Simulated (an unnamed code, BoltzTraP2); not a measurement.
**Strain and the band edges of MgSnS2 (invented, CuAu-ordered zincblende type)**

Aim: how do the band edges of MgSnS2 (invented, CuAu-ordered zincblende type) move and split under small strains? The cell was relaxed beforehand at this level; its volume lies 19.0 % over that of the starting entry.

Main program and level: unnamed code; DFT LDA, scalar-relativistic, plane waves, PAW.

### Step 1. The starting structure

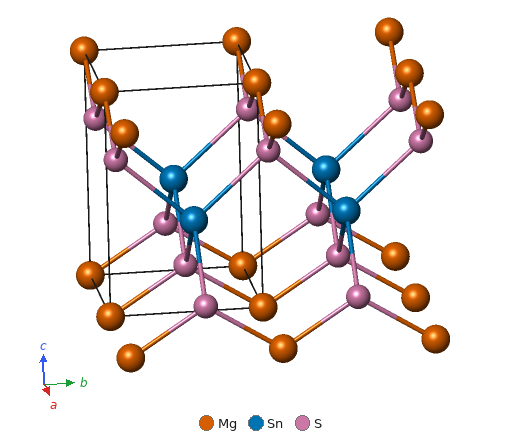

The starting structure, seen slightly off an axis (magnesium orange, tin blue, sulfur pink). 2×2×1 cells are drawn. Some periodic images of atoms are drawn too.

As a file:

```cif
data_structure
_symmetry_space_group_name_H-M 'P-4m2'
_symmetry_Int_Tables_number 115
_cell_length_a 4.1243
_cell_length_b 4.1243
_cell_length_c 6.2577
_cell_angle_alpha 90.000
_cell_angle_beta 90.000
_cell_angle_gamma 90.000
_cell_volume 106.44
loop_
_atom_site_label
_atom_site_type_symbol
_atom_site_symmetry_multiplicity
_atom_site_Wyckoff_symbol
_atom_site_fract_x
_atom_site_fract_y
_atom_site_fract_z
_atom_site_occupancy
Mg1 Mg 1 a 0.00000 0.00000 0.00000 1
Sn1 Sn 1 c 0.50000 0.50000 0.50000 1
S1 S 2 g 0.00000 0.50000 0.20961 1
```

### Step 2. Tighter thresholds

The runs that follow take small differences, which need a base closer to rest than an ordinary relaxation gives.

Input file input.yaml:

```yaml
crystal:
  lattice:
    - [4.1242587414, 0.0, 0.0]
    - [0.0, 4.1242587414, 0.0]
    - [0.0, 0.0, 6.2576563904]
  atoms:
    - { symbol: Mg, position: [0.0, 0.0, 0.0] }
    - { symbol: Sn, position: [0.5, 0.5, 0.5] }
    - { symbol: S, position: [0.0, 0.5, 0.2096051207] }
    - { symbol: S, position: [0.5, 0.0, 0.7903948793] }
kpoints:
  mp_grid: { grid: [8, 8, 6] }
hamiltonian:
  xc: lda
scf:
  occupations: { method: gaussian, width: 0.01 }
output:
  forces: true
  stress: true
  eigenvalues: true
relax:
  adjacent_minimum: "off"
  f_tol: 0.001
  max_steps: 60
  cell: { stress_tol: 0.01 }
```

Command:

```sh
$ dft run input.yaml --threads 2 --pin off --max-ram 5120MiB --backend cpu --events-out ev --progress --plain --runs-dir out
```

Numbers of over 12 decimals in the logs are rounded to 6 here.

Output:

```text
Engine: dft, x86_64-unknown-linux-gnu
Pseudopotentials: kind: paw
Pseudopotential: Mg, paw, valence charge 10, recommended cutoff 420 eV (normal), Mg.paw
Pseudopotential: Sn, paw, valence charge 14, recommended cutoff 420 eV (normal), Sn.paw
Pseudopotential: S, paw, valence charge 6, recommended cutoff 420 eV (normal), S.paw
Functional definition: SPW92
  exchange = slater_x
  correlation = pw_c
[...]
F+E_penalty+E_count = -9522.98859387 eV   max|allowed force component| = 1.995e-4 eV/Å   (the final SCF, on the basis selected at the relaxed cell)
  cell:  # Å, volume = 106.4397 Å³
    - [4.1242587414, 0.0, 0.0]
    - [0.0, 4.1242587414, 0.0]
    - [0.0, 0.0, 6.2576563904]
  atoms:
    - { symbol: Mg, position: [0.0, 0.0, 0.0] }
    - { symbol: Sn, position: [0.5, 0.5, 0.500000] }
    - { symbol: S, position: [0.0, 0.5, 0.209605] }
    - { symbol: S, position: [0.5, 0.0, 0.790395] }
[key lines of the parts left out:]
SCF converged after 6 iterations
Free energy (F): -9522.988594 eV
Fermi energy:    5.702141 eV
P = ⅓ Tr σ = 0.0011 GPa (0.011 kbar)
```

Elapsed: 4.8 s, on 2 threads of AMD EPYC 9R45, shared host; peak memory 0.46 GiB; 9.3 s of CPU time.

Little changed from the start: no atom moved by 0.005 Å and no cell edge by 0.1 %.

Numbers from this step:

- free energy: -9522.9886 eV
- pressure: 0.001099 GPa
- energy per atom: -2380.7471 eV
- volume per atom: 26.61 Å³
- VBM k: -0.5, -0.5, -0.5
- CBM k: -0.5, -0.5, 0
- gap on the ground-state mesh: 0.2255 eV
- direct gap on the ground-state mesh: 1.095 eV

### Step 3. Effective masses

Central differences along 13 directions give the curvature at each extremum. Two step lengths are used, which the caption names.

input.yaml, the sections that differ from step 2:

```yaml
scf:
  occupations: { method: gaussian, width: 0.01 }
  n_extra_bands: 10
output:
  eigenvalues: true
  eigenstates:
    kpoints:
      - [-0.5, -0.5, 0.0]
      - [-0.494748831, -0.5, 0.0]
      - [-0.5, -0.494748831, 0.0]
      - [-0.5, -0.5, 0.007967496]
      - [-0.496286863, -0.496286863, 0.0]
      - [-0.496286863, -0.503713137, 0.0]
      - [-0.496286863, -0.5, 0.00563387]
      - [-0.496286863, -0.5, -0.00563387]
      [... 257 more points cut here ...]
checkpoint:
  read: start.run
  write: ck
  compress: false
  write_wavefunctions: false
  write_every: 100000
# crystal, kpoints, hamiltonian: as in step 2
# relax: removed
```

Output:

```text
[...]
Crystal: 4 atoms, lattice volume = 106.440 Å³
Basis set: ecut = 420 eV, 2077 PW (Γ)
Bands: 28, of which v1, the nominal top of the filled ones, is band 18 counted from 1 (17 counted from 0)
Symmetry: 8 space group operations
[...]
k-points: 60 of 384 (time reversal used)
[...]
--- Band table (eV; the first three rows and the last of 60) ---
  k-point 0: bands = [... 14 lower, 2.7389, 3.3584, 3.3584, 3.4915, 6.6012, 7.9178, 8.1904, 8.1904, ... 6 higher]
  k-point 1: bands = [... 14 lower, 2.2757, 3.2561, 3.2561, 4.0165, 6.6248, 7.9912, 8.3119, 8.3119, ... 6 higher]
  k-point 2: bands = [... 14 lower, 2.4174, 3.0048, 3.0048, 4.7610, 6.5188, 8.1650, 8.5696, 8.5696, ... 6 higher]
  k-point 59: bands = [... 14 lower, 1.5873, 1.5873, 1.9021, 5.5896, 7.2431, 7.2431, 9.2620, 9.4292, ... 6 higher]
[key lines of the parts left out:]
SCF converged after 3 iterations
Free energy (F): -9522.988594 eV
Fermi energy:    5.702142 eV
```

Wall time 9.9 s (2 threads); peak memory 0.65 GiB.

This step gave:

* gap: 0.2255 eV
* least direct gap at the extrema: 1.095 eV

Principal masses from central differences at 0.008 and 0.03 1/Å; none where several bands meet, where no mass tensor could be fitted or where the gap at the point is too small for a parabola. Band extrema:

| band | point | k1 | k2 | k3 | valleys in the zone | degeneracy | E - E_VBM (eV) | direct gap there (eV) | m1 (m_e) | m2 (m_e) | m3 (m_e) | DOS mass of one valley (m_e) | conductivity mass (m_e) | non-parabolicity (1/eV) |
| --- | --- | --- | --- | --- | --- | --- | --- | --- | --- | --- | --- | --- | --- | --- |
| conduction | M | -0.5 | -0.5 | 0 | 1 | 2 | 0.2255 | 1.598 | - | - | - | - | - | - |
| conduction | Z | 0 | 0 | -0.5 | 1 | 1 | 0.7034 | 1.095 | 0.274 | 0.283 | 0.283 | 0.28 | 0.28 | - |
| conduction | R | 0 | -0.5 | -0.5 | 2 | 1 | 0.891 | 2.603 | 0.447 | 0.626 | 0.677 | 0.574 | 0.565 | - |
| valence | A | -0.5 | -0.5 | -0.5 | 1 | 1 | 0 | 1.653 | 0.253 | 0.859 | 0.859 | 0.571 | 0.477 | - |
| valence | (0.06,-0.5,0) | 0.0573 | -0.5 | 0 | 4 | 1 | -0.2134 | 1.861 | 0.293 | 1.09 | 2.17 | 0.886 | 0.627 | - |

The refined gap is 0.226 eV, within a few meV of the value on the ground-state mesh.

### Step 4. Strained cell: uniform, +0.5 %

Uniform scaling of the cell gives the volume potentials and the stiffness against it.

The cell differs from the one that the last finished run ended in (a 4.124 → 4.145 Å, b 4.124 → 4.145 Å, c 6.258 → 6.289 Å).

Input file input.yaml:

```yaml
crystal:
  lattice:
    - [4.1448800351, 0.0, 0.0]
    - [0.0, 4.1448800351, 0.0]
    - [0.0, 0.0, 6.2889446724]
  atoms:
    - { symbol: Mg, position: [0.0, 0.0, 0.0] }
    - { symbol: Sn, position: [0.5, 0.5, 0.5] }
    - { symbol: S, position: [0.0, 0.5, 0.2096051207] }
    - { symbol: S, position: [0.5, 0.0, 0.7903948793] }
kpoints:
  mp_grid: { grid: [8, 8, 6] }
hamiltonian:
  xc: lda
scf:
  occupations: { method: gaussian, width: 0.01 }
  n_extra_bands: 8
output:
  forces: true
  stress: true
  eigenvalues: true
  eigenstates:
    kpoints:
      - [0.5, 0.5, 0.0]
      - [0.0, 0.0, 0.5]
      - [0.0, 0.5, 0.5]
      - [0.5, 0.0, 0.5]
      - [0.5, 0.5, 0.5]
  write_potential: true
  volumetric_format: npy
relax:
  adjacent_minimum: "off"
  f_tol: 0.002
  max_steps: 30
```

Output:

```text
[...]
k-point 59: bands = [... 14 lower, 1.4892, 1.4892, 1.7985, 5.4021, 7.0822, 7.0822, 9.0974, 9.2701, ... 4 higher]
--- Relaxed structure (3 steps of the walk, 3 accepted, 0 SCFs on fresh bases) ---
  F+E_penalty+E_count = -9522.98491883 eV   max|allowed force component| = 1.637e-3 eV/Å
  atoms:
    - { symbol: Mg, position: [0, 0.0, 0.0] }
    - { symbol: Sn, position: [0.5, 0.5, 0.500000] }
    - { symbol: S, position: [0, 0.5, 0.209978] }
    - { symbol: S, position: [0.5, 0.0, 0.790022] }
[key lines of the parts left out:]
SCF converged after 2 iterations
Free energy (F): -9522.984919 eV
Fermi energy:    5.544595 eV
P = ⅓ Tr σ = -0.7251 GPa (-7.251 kbar)
```

Run time: 6.2 s. Hardware: 2 threads; peak memory 0.48 GiB.

No atom moved by 0.005 Å in the relaxation.

From the run's Fermi level; bands 1 to 18 are filled. Levels at the listed points:

| k1 | k2 | k3 | band 16 (eV) | band 17 (eV) | band 18 (eV) | band 19 (eV) | band 20 (eV) | band 21 (eV) |
| --- | --- | --- | --- | --- | --- | --- | --- | --- |
| 0.5 | 0.5 | 0 | -3.806 | -3.441 | -1.472 | 0.1427 | 0.1427 | 2.977 |
| 0 | 0 | 0.5 | -2.898 | -2.898 | -0.5321 | 0.5827 | 2.582 | 2.972 |
| 0 | 0.5 | 0.5 | -2.763 | -2.664 | -1.828 | 0.7735 | 2.502 | 2.926 |
| 0.5 | 0 | 0.5 | -2.763 | -2.664 | -1.828 | 0.7735 | 2.502 | 2.926 |
| 0.5 | 0.5 | 0.5 | -4.055 | -3.746 | -0.1425 | 1.538 | 1.538 | 3.553 |

The pressure is -0.73 GPa.

### Step 5. Strained cell: uniform, -0.5 %

The opposite sign, so that central differences cancel the even orders.

The cell differs from the one that the last finished run ended in (a 4.145 → 4.104 Å, b 4.145 → 4.104 Å, c 6.289 → 6.226 Å).

Edit input.yaml of step 4 so:

```diff
@@ -2,5 +2,5 @@
   lattice:
-    - [4.1448800351, 0.0, 0.0]
-    - [0.0, 4.1448800351, 0.0]
-    - [0.0, 0.0, 6.2889446724]
+    - [4.1036374477, 0.0, 0.0]
+    - [0.0, 4.1036374477, 0.0]
+    - [0.0, 0.0, 6.2263681084]
   atoms:
```

Output:

```text
[...]
Crystal: 4 atoms, lattice volume = 104.851 Å³
Basis set: ecut = 420 eV, 2053 PW (Γ)
Bands: 26, of which v1, the nominal top of the filled ones, is band 18 counted from 1 (17 counted from 0)
Symmetry: 8 space group operations
[...]
k-points: 60 of 384 (time reversal used)
[...]
k-point 59: bands = [... 14 lower, 1.6874, 1.6874, 2.0079, 5.7815, 7.4069, 7.4069, 9.4290, 9.5909, ... 4 higher]
--- Relaxed structure (2 steps of the walk, 2 accepted, 0 SCFs on fresh bases) ---
  F+E_penalty+E_count = -9522.98478711 eV   max|allowed force component| = 1.394e-3 eV/Å
  atoms:
    - { symbol: Mg, position: [0, 0.0, 0] }
    - { symbol: Sn, position: [0.5, 0.5, 0.500000] }
    - { symbol: S, position: [0, 0.5, 0.209255] }
    - { symbol: S, position: [0.5, 0.0, 0.790745] }
[key lines of the parts left out:]
SCF converged after 4 iterations
Free energy (F): -9522.984787 eV
Fermi energy:    5.863088 eV
P = ⅓ Tr σ = 0.7763 GPa (7.763 kbar)
```

It took 4.6 s on 2 threads; peak memory 0.47 GiB; 9 s of CPU time.

No atom moved by 0.005 Å in the relaxation.

From the run's Fermi level; bands 1 to 18 are filled. Levels at the listed points:

| k1 | k2 | k3 | band 16 (eV) | band 17 (eV) | band 18 (eV) | band 19 (eV) | band 20 (eV) | band 21 (eV) |
| --- | --- | --- | --- | --- | --- | --- | --- | --- |
| 0.5 | 0.5 | 0 | -3.911 | -3.537 | -1.497 | 0.082 | 0.082 | 2.945 |
| 0 | 0 | 0.5 | -2.975 | -2.975 | -0.4757 | 0.5983 | 2.558 | 3.042 |
| 0 | 0.5 | 0.5 | -2.835 | -2.731 | -1.821 | 0.783 | 2.535 | 2.969 |
| 0.5 | 0 | 0.5 | -2.835 | -2.731 | -1.821 | 0.783 | 2.535 | 2.969 |
| 0.5 | 0.5 | 0.5 | -4.176 | -3.855 | -0.0816 | 1.544 | 1.544 | 3.566 |

The pressure is 0.78 GPa.

### Step 6. Strained cell: along x, +0.5 %

A stretch along x gives the potentials and stresses for that axis.

The cell differs from the one that the last finished run ended in (a 4.104 → 4.145 Å, b 4.104 → 4.124 Å, c 6.226 → 6.258 Å).

Edit input.yaml of step 5 so:

```diff
@@ -2,5 +2,5 @@
   lattice:
-    - [4.1036374477, 0.0, 0.0]
-    - [0.0, 4.1036374477, 0.0]
-    - [0.0, 0.0, 6.2263681084]
+    - [4.1448800351, 0.0, 0.0]
+    - [0.0, 4.1242587414, 0.0]
+    - [0.0, 0.0, 6.2576563904]
   atoms:
```

Output:

```text
[...]
Crystal: 4 atoms, lattice volume = 106.972 Å³
Basis set: ecut = 420 eV, 2085 PW (Γ)
Bands: 26, of which v1, the nominal top of the filled ones, is band 18 counted from 1 (17 counted from 0)
Symmetry: 4 space group operations
[...]
k-points: 100 of 384 (time reversal used)
[...]
k-point 99: bands = [... 14 lower, 1.5508, 1.5586, 1.8683, 5.5357, 7.1866, 7.2129, 9.2198, 9.3796, ... 4 higher]
--- Relaxed structure (4 steps of the walk, 3 accepted, 0 SCFs on fresh bases) ---
  F+E_penalty+E_count = -9522.98811303 eV   max|allowed force component| = 9.295e-5 eV/Å
  atoms:
    - { symbol: Mg, position: [0, 0, -0.000323085] }
    - { symbol: Sn, position: [0.5, 0.500000, 0.499575] }
    - { symbol: S, position: [0, 0.500000, 0.210000] }
    - { symbol: S, position: [0.5, 0, 0.790748] }
[key lines of the parts left out:]
SCF converged after 5 iterations
Free energy (F): -9522.988113 eV
Fermi energy:    5.650667 eV
P = ⅓ Tr σ = -0.2344 GPa (-2.344 kbar)
```

The job ended after 15 s (2 threads; peak memory 0.55 GiB).

No atom moved by 0.005 Å in the relaxation.

From the run's Fermi level; bands 1 to 18 are filled. Levels at the listed points:

| k1 | k2 | k3 | band 16 (eV) | band 17 (eV) | band 18 (eV) | band 19 (eV) | band 20 (eV) | band 21 (eV) |
| --- | --- | --- | --- | --- | --- | --- | --- | --- |
| 0.5 | 0.5 | 0 | -3.836 | -3.471 | -1.478 | 0.1149 | 0.1327 | 2.971 |
| 0 | 0 | 0.5 | -2.947 | -2.914 | -0.5156 | 0.5843 | 2.572 | 2.98 |
| 0 | 0.5 | 0.5 | -2.808 | -2.706 | -1.834 | 0.7818 | 2.492 | 2.933 |
| 0.5 | 0 | 0.5 | -2.781 | -2.683 | -1.816 | 0.7924 | 2.52 | 2.945 |
| 0.5 | 0.5 | 0.5 | -4.092 | -3.782 | -0.1149 | 1.536 | 1.562 | 3.569 |

### Step 7. Strained cell: along x, -0.5 %

The same strain reversed: the difference of the two runs gives the linear term.

The cell differs from the one that the last finished run ended in (a 4.145 → 4.104 Å).

Edit input.yaml of step 6 so:

```diff
@@ -2,3 +2,3 @@
   lattice:
-    - [4.1448800351, 0.0, 0.0]
+    - [4.1036374477, 0.0, 0.0]
     - [0.0, 4.1242587414, 0.0]
```

Output:

```text
[...]
Crystal: 4 atoms, lattice volume = 105.907 Å³
Basis set: ecut = 420 eV, 2069 PW (Γ)
Bands: 26, of which v1, the nominal top of the filled ones, is band 18 counted from 1 (17 counted from 0)
Symmetry: 4 space group operations
[...]
k-points: 100 of 384 (time reversal used)
[...]
k-point 99: bands = [... 14 lower, 1.6164, 1.6241, 1.9362, 5.6440, 7.2731, 7.3005, 9.3049, 9.4614, ... 4 higher]
--- Relaxed structure (4 steps of the walk, 3 accepted, 0 SCFs on fresh bases) ---
  F+E_penalty+E_count = -9522.98812524 eV   max|allowed force component| = 5.021e-5 eV/Å
  atoms:
    - { symbol: Mg, position: [0.0, 0.0, 0.000340245] }
    - { symbol: Sn, position: [0.5, 0.5, 0.500433] }
    - { symbol: S, position: [0.0, 0.5, 0.209211] }
    - { symbol: S, position: [0.5, 0.0, 0.790015] }
[key lines of the parts left out:]
SCF converged after 5 iterations
Free energy (F): -9522.988125 eV
Fermi energy:    5.745409 eV
P = ⅓ Tr σ = 0.2409 GPa (2.409 kbar)
```

The job ended after 15 s (2 threads; peak memory 0.55 GiB; 29 s of CPU time).

Hardly anything moved in the relaxation; the energy changed by under 0.2 meV an atom.

From the run's Fermi level; bands 1 to 18 are filled. Levels at the listed points:

| k1 | k2 | k3 | band 16 (eV) | band 17 (eV) | band 18 (eV) | band 19 (eV) | band 20 (eV) | band 21 (eV) |
| --- | --- | --- | --- | --- | --- | --- | --- | --- |
| 0.5 | 0.5 | 0 | -3.865 | -3.498 | -1.483 | 0.1014 | 0.1198 | 2.961 |
| 0 | 0 | 0.5 | -2.949 | -2.916 | -0.4851 | 0.6069 | 2.575 | 3.014 |
| 0 | 0.5 | 0.5 | -2.78 | -2.679 | -1.807 | 0.7837 | 2.556 | 2.973 |
| 0.5 | 0 | 0.5 | -2.808 | -2.703 | -1.825 | 0.7727 | 2.527 | 2.959 |
| 0.5 | 0.5 | 0.5 | -4.121 | -3.809 | -0.1014 | 1.528 | 1.555 | 3.559 |

### Step 8. Strained cell: along z, +0.5 %

A stretch along z gives the potentials and stresses for that axis.

The cell differs from the one that the last finished run ended in (a 4.104 → 4.124 Å, c 6.258 → 6.289 Å).

Edit input.yaml of step 7 so:

```diff
@@ -2,5 +2,5 @@
   lattice:
-    - [4.1036374477, 0.0, 0.0]
+    - [4.1242587414, 0.0, 0.0]
     - [0.0, 4.1242587414, 0.0]
-    - [0.0, 0.0, 6.2576563904]
+    - [0.0, 0.0, 6.2889446724]
   atoms:
```

Output:

```text
[...]
Crystal: 4 atoms, lattice volume = 106.972 Å³
Basis set: ecut = 420 eV, 2085 PW (Γ)
Bands: 26, of which v1, the nominal top of the filled ones, is band 18 counted from 1 (17 counted from 0)
Symmetry: 8 space group operations
[...]
k-points: 60 of 384 (time reversal used)
[...]
k-point 59: bands = [... 14 lower, 1.5538, 1.5538, 1.8655, 5.5086, 7.1682, 7.1682, 9.1819, 9.3514, ... 4 higher]
--- Relaxed structure (3 steps of the walk, 3 accepted, 0 SCFs on fresh bases) ---
  F+E_penalty+E_count = -9522.98806566 eV   max|allowed force component| = 1.429e-3 eV/Å
  atoms:
    - { symbol: Mg, position: [0, 0, 0] }
    - { symbol: Sn, position: [0.5, 0.5, 0.500000] }
    - { symbol: S, position: [0, 0.5, 0.209938] }
    - { symbol: S, position: [0.5, 0, 0.790062] }
[key lines of the parts left out:]
SCF converged after 2 iterations
Free energy (F): -9522.988066 eV
Fermi energy:    5.638128 eV
P = ⅓ Tr σ = -0.2712 GPa (-2.712 kbar)
```

Elapsed: 6.2 s, on 2 threads; peak memory 0.47 GiB; 12 s of CPU time.

From the run's Fermi level; bands 1 to 18 are filled. Levels at the listed points:

| k1 | k2 | k3 | band 16 (eV) | band 17 (eV) | band 18 (eV) | band 19 (eV) | band 20 (eV) | band 21 (eV) |
| --- | --- | --- | --- | --- | --- | --- | --- | --- |
| 0.5 | 0.5 | 0 | -3.835 | -3.467 | -1.478 | 0.1298 | 0.1298 | 2.967 |
| 0 | 0 | 0.5 | -2.9 | -2.9 | -0.5023 | 0.6053 | 2.585 | 3.006 |
| 0 | 0.5 | 0.5 | -2.763 | -2.661 | -1.82 | 0.7646 | 2.538 | 2.953 |
| 0.5 | 0 | 0.5 | -2.763 | -2.661 | -1.82 | 0.7646 | 2.538 | 2.953 |
| 0.5 | 0.5 | 0.5 | -4.084 | -3.773 | -0.1295 | 1.53 | 1.53 | 3.544 |

(Part 1 of 2 ends here.)

[Launcher and loader lines and one remark on files are left out of these logs.]

[Logs are printed without paths, hosts, clocks, repeated set-up lines and the standing remarks that a program may print on its own settings, such as how far it seeks lower states.]

[Hosts, paths, dates, database ids (printed as entryN), source tags and the programs' standing remarks are cut or masked in the printed files.]
